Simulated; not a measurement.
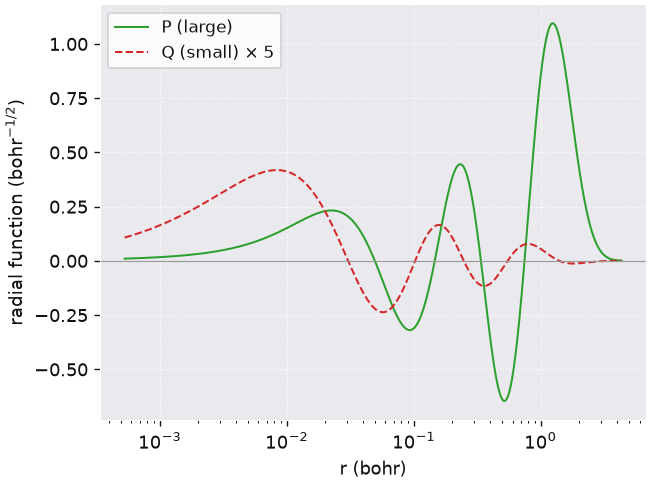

System: Am¹²⁺ (Z = 95, 83 electrons), configuration [Xe] 4f14 5d10 6s2 6p3 (6p1/2: 2, 6p3/2: 1). The calculation used the in-house radial solver at this level: Dirac Kohn-Sham, BLYP, spin-unpolarised, spherical densities, point nucleus.

The plot shows the large and small radial components of one occupied spinor.

Q: Which spinor (n, l, j) is it?

Answer: It is 6p1/2. The spinor has κ = 1: the large component has l = 1 and 4 radial nodes (r = 0.0495, 0.147, 0.338 and 0.746 bohr), the small one has l = 0. The small component carries 0.043 % of the norm; ⟨r⟩ = 1.29 bohr and the eigenvalue is −201.2 eV. The nodes of P give n − l − 1 and its extent picks the shell; Q has as many nodes as P for κ < 0 and one more for κ > 0.

The run behind this took 0.21 s on one thread (processor not recorded).
